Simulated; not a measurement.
# Geometry relaxation of C2H7Al2Cl (part 2 of 2)

The same run, continued: C2H7Al2Cl, SMILES [CH3][Al]([AlH2])[CH2]Cl; RKS r2SCAN-D4/6-31G. It belongs to a series of runs on one base structure; here: end point B relaxed.

Geometry of the input (Å):
```
C  -1.6541  0.2327  1.0740
Al -0.0162  -0.0212  0.0539
Al 1.7143  1.7361  0.0235
C  0.3387  -1.7034  -0.9521
Cl 0.5024  -1.3546  -2.6896
H  -2.2169  1.1916  0.6617
H  -1.4427  0.4327  2.1399
H  -2.3218  -0.5912  0.9410
H  3.0807  1.5546  -0.8542
H  1.4680  3.1319  0.7834
H  1.1519  -2.2330  -0.5330
H  -0.6058  -2.3574  -0.8093
```

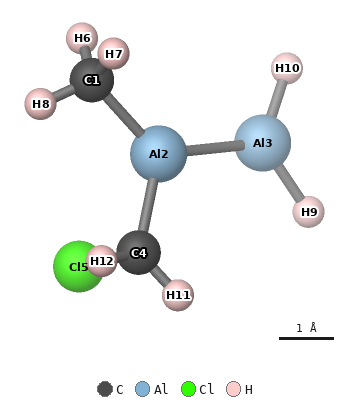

*The geometry at step 15 of the log (ball-and-stick view, seen at a tilt; atoms are numbered from 1 in the order of the input).*

Trajectory as extended XYZ, continued
```
12
Properties=species:S:1:pos:R:3:forces:R:3 step=4 energy=-27897.56965
C    -1.7734    0.2087    1.0460    0.0917  -0.0562   0.0643
Al    0.0031   -0.0483    0.1969   -0.1850   0.0533  -0.2084
Al    1.8418    1.7726   -0.0627    0.1888   0.1705   0.1117
C     0.2824   -1.7776   -0.7819    0.0808  -0.0102   0.0814
Cl    0.3393   -1.0558   -2.5828   -0.0448   0.0418   0.0876
H    -2.3024    1.0917    0.6620    0.0426   0.0096  -0.0310
H    -1.6281    0.3787    2.1244   -0.0620   0.0170   0.0264
H    -2.4301   -0.6636    0.9284    0.0396   0.0151  -0.0221
H     3.2666    1.6614   -0.8070    0.0186  -0.2127  -0.1031
H     1.7255    3.2482    0.5883   -0.1797   0.0394   0.0580
H     1.2252   -2.3150   -0.6683    0.0669  -0.0286  -0.0624
H    -0.5513   -2.4822   -0.8041   -0.0575  -0.0389  -0.0025
12
Properties=species:S:1:pos:R:3:forces:R:3 step=7 energy=-27897.63973
C    -1.7781    0.2214    0.9649   -0.0217  -0.0840   0.1118
Al    0.0238   -0.0114    0.1735   -0.0409  -0.0089  -0.0470
Al    1.8953    1.7820   -0.0231   -0.0070   0.0436   0.0001
C     0.3608   -1.7972   -0.6837    0.2250  -0.1413  -0.0630
Cl   -0.1237   -0.9762   -2.4316    0.0473  -0.1195   0.2388
H    -2.2327    1.1831    0.6894    0.0228  -0.0327  -0.0029
H    -1.7078    0.2083    2.0688   -0.0219   0.0047  -0.1468
H    -2.4639   -0.5866    0.6662    0.0637   0.0850   0.0149
H     3.2986    1.5272   -0.7856    0.0040  -0.0197   0.0080
H     1.7174    3.2696    0.5950    0.0142  -0.0152  -0.0029
H     1.3799   -2.1945   -0.8382   -0.4061   0.1677  -0.0207
H    -0.3709   -2.6068   -0.5565    0.1206   0.1202  -0.0903
12
Properties=species:S:1:pos:R:3:forces:R:3 step=10 energy=-27897.65193
C    -1.7965    0.2112    0.9405   -0.0308  -0.0170   0.0536
Al    0.0157    0.0204    0.1689   -0.0441   0.0112  -0.0256
Al    1.9080    1.7946   -0.0267    0.0000   0.0100  -0.0113
C     0.3870   -1.7674   -0.6573    0.0161  -0.0197  -0.0166
Cl   -0.2660   -1.0230   -2.3682    0.0172  -0.0074   0.0444
H    -2.2246    1.2055    0.7524    0.0242  -0.0349   0.0290
H    -1.7528    0.0774    2.0349   -0.0297   0.0352  -0.0518
H    -2.4932   -0.5425    0.5452    0.0699   0.0285  -0.0083
H     3.3078    1.4641   -0.7687    0.0013  -0.0017   0.0028
H     1.7908    3.2931    0.5727    0.0015  -0.0007   0.0035
H     1.4008   -2.1020   -0.8880   -0.0141   0.0113  -0.0032
H    -0.2784   -2.6128   -0.4664   -0.0115  -0.0148  -0.0164
12
Properties=species:S:1:pos:R:3:forces:R:3 step=13 energy=-27897.65335
C    -1.7983    0.2111    0.9452   -0.0129   0.0006   0.0111
Al    0.0139    0.0233    0.1758   -0.0023   0.0065  -0.0018
Al    1.9062    1.7957   -0.0413    0.0003   0.0040   0.0012
C     0.3889   -1.7690   -0.6438   -0.0013  -0.0093  -0.0080
Cl   -0.2544   -1.0122   -2.3529    0.0036  -0.0025   0.0061
H    -2.2084    1.2192    0.8021    0.0078  -0.0141   0.0046
H    -1.7800    0.0212    2.0303   -0.0055   0.0024  -0.0199
H    -2.4926   -0.5112    0.4939    0.0117   0.0095   0.0075
H     3.3053    1.4599   -0.7827   -0.0012  -0.0014   0.0001
H     1.7915    3.2977    0.5506    0.0007  -0.0008  -0.0013
H     1.4041   -2.1000   -0.8722   -0.0023   0.0013   0.0006
H    -0.2777   -2.6169   -0.4658    0.0014   0.0038  -0.0003
12
Properties=species:S:1:pos:R:3:forces:R:3 step=15 energy=-27897.65348
C    -1.7997    0.2108    0.9463   -0.0244  -0.0002   0.0104
Al    0.0139    0.0255    0.1793   -0.0018   0.0017  -0.0003
Al    1.9051    1.7977   -0.0469   -0.0001   0.0024  -0.0012
C     0.3903   -1.7684   -0.6377    0.0010  -0.0003  -0.0053
Cl   -0.2466   -1.0135   -2.3497    0.0020  -0.0021   0.0041
H    -2.1965    1.2288    0.8376    0.0093  -0.0252   0.0050
H    -1.7921   -0.0204    2.0237   -0.0014   0.0049  -0.0296
H    -2.4995   -0.4862    0.4636    0.0170   0.0188   0.0145
H     3.3021    1.4568   -0.7897    0.0001  -0.0010   0.0012
H     1.7922    3.3033    0.5360    0.0001  -0.0010  -0.0003
H     1.4063   -2.0996   -0.8621   -0.0016  -0.0004   0.0004
H    -0.2770   -2.6160   -0.4612   -0.0003   0.0024   0.0011
12
Properties=species:S:1:pos:R:3:forces:R:3 step=18 energy=-27897.65362
C    -1.7996    0.2101    0.9470   -0.0334   0.0014   0.0209
Al    0.0146    0.0284    0.1808   -0.0107   0.0065  -0.0007
Al    1.9013    1.8040   -0.0554    0.0098  -0.0049   0.0009
C     0.3911   -1.7680   -0.6310    0.0010   0.0024  -0.0010
Cl   -0.2372   -1.0188   -2.3477    0.0001   0.0008  -0.0022
H    -2.1782    1.2394    0.8923    0.0142  -0.0343   0.0018
H    -1.8027   -0.0813    2.0101   -0.0013   0.0087  -0.0374
H    -2.5092   -0.4473    0.4240    0.0223   0.0207   0.0168
H     3.3019    1.4514   -0.7859    0.0016   0.0014  -0.0010
H     1.7892    3.3167    0.5087   -0.0056  -0.0023  -0.0014
H     1.4069   -2.1029   -0.8499    0.0010  -0.0011   0.0003
H    -0.2794   -2.6129   -0.4538    0.0011   0.0006   0.0030
12
Properties=species:S:1:pos:R:3:forces:R:3 step=21 energy=-27897.65386
C    -1.8010    0.2102    0.9487   -0.0077   0.0017   0.0101
Al    0.0125    0.0332    0.1799    0.0030  -0.0011  -0.0001
Al    1.9018    1.8051   -0.0642    0.0006  -0.0001   0.0009
C     0.3916   -1.7657   -0.6251   -0.0005   0.0006   0.0030
Cl   -0.2315   -1.0251   -2.3470   -0.0009   0.0003  -0.0021
H    -2.1616    1.2464    0.9447    0.0019  -0.0176   0.0001
H    -1.8129   -0.1366    1.9944   -0.0026   0.0051  -0.0189
H    -2.5177   -0.4083    0.3902    0.0067   0.0110   0.0095
H     3.3084    1.4480   -0.7809   -0.0002   0.0003   0.0011
H     1.7796    3.3233    0.4827   -0.0004  -0.0001  -0.0021
H     1.4082   -2.1017   -0.8390   -0.0001   0.0003  -0.0005
H    -0.2790   -2.6100   -0.4452    0.0001  -0.0004  -0.0010
12
Properties=species:S:1:pos:R:3:forces:R:3 step=24 energy=-27897.65406
C    -1.8003    0.2098    0.9522    0.0004  -0.0053   0.0042
Al    0.0132    0.0363    0.1820   -0.0023   0.0005   0.0001
Al    1.9004    1.8087   -0.0742    0.0013   0.0023   0.0022
C     0.3918   -1.7645   -0.6186    0.0002  -0.0002  -0.0024
Cl   -0.2271   -1.0306   -2.3451    0.0006   0.0004   0.0014
H    -2.1380    1.2515    1.0141    0.0011  -0.0097   0.0008
H    -1.8276   -0.2075    1.9712   -0.0043   0.0067  -0.0109
H    -2.5266   -0.3540    0.3496    0.0052   0.0070   0.0074
H     3.3188    1.4406   -0.7618   -0.0016   0.0008   0.0023
H     1.7645    3.3385    0.4366    0.0002  -0.0028  -0.0044
H     1.4087   -2.1018   -0.8292   -0.0001   0.0002  -0.0001
H    -0.2792   -2.6081   -0.4374   -0.0007   0.0002  -0.0004
```

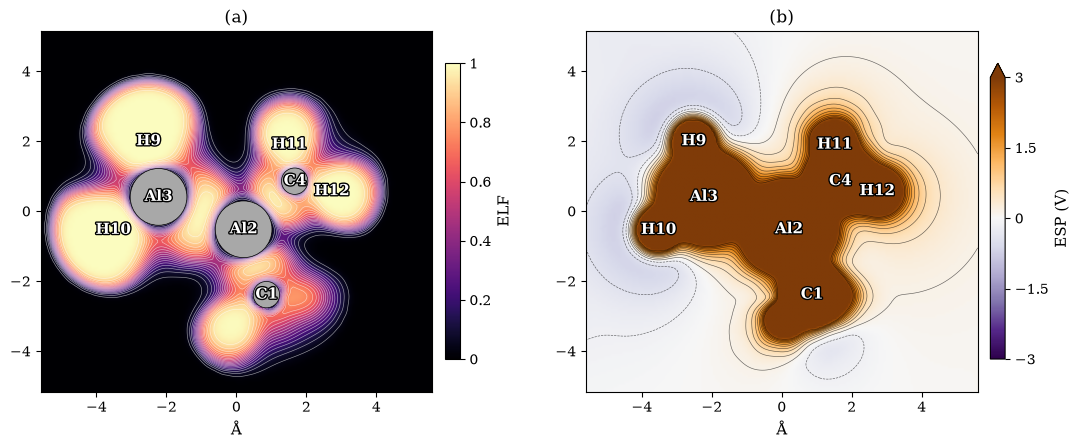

*(a) electron localisation function; (b) molecular electrostatic potential on the plane of atoms H9, Al3 and H10. Grey discs, where drawn, cover atomic cores.*

The plane passes through C, Al and H nuclei. Al–Al (2.60 Å): the ELF peaks at about 1 between the atoms, which marks a covalent bond. Al–H (1.62 Å): the ELF climbs to about 1 towards the hydrogen.

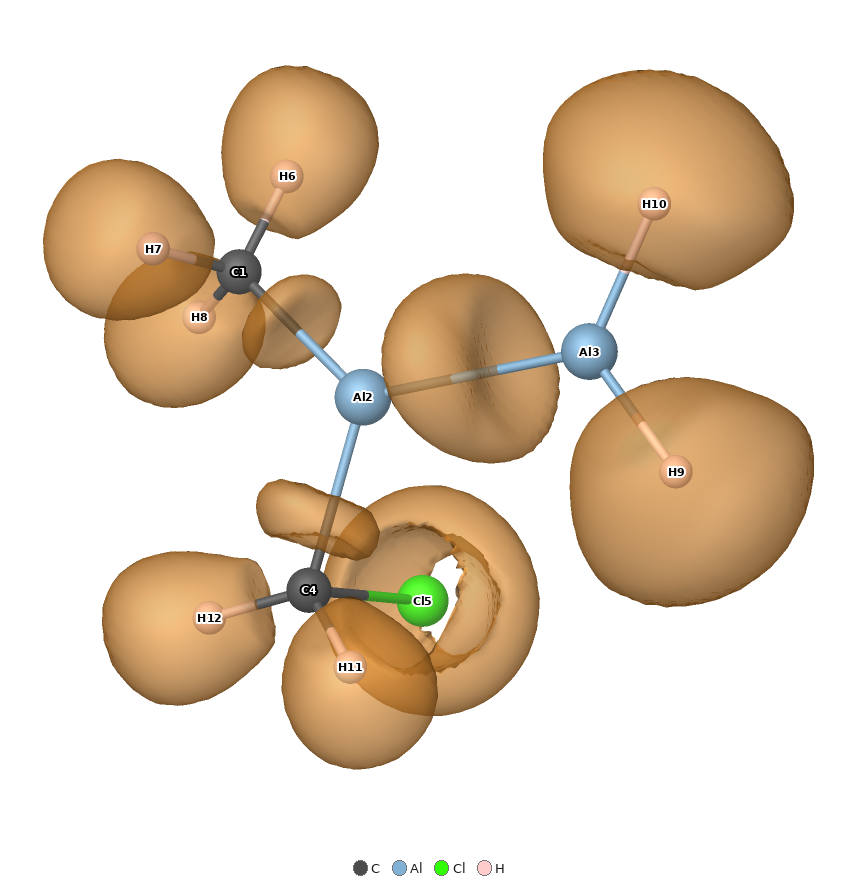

*Isosurface of the ELF at 0.85 (orange), seen at a tilt. Only the valence region is drawn (cores and ρ < 0.01 e/Å³ removed).*

Values along some short contacts:

Key numbers

| quantity | value |
| --- | --- |
| outcome | converged |
| total energy | −27897.6541 eV |
| mean-field energy | −27897.5879 eV |
| largest force (length of the vector) at the end | 0.014 eV/Å |
| hardware | 1 thread of an Arm (aarch64) CPU, shared host |
| wall time | 2.9 min |
| peak memory | 0.18 GiB |
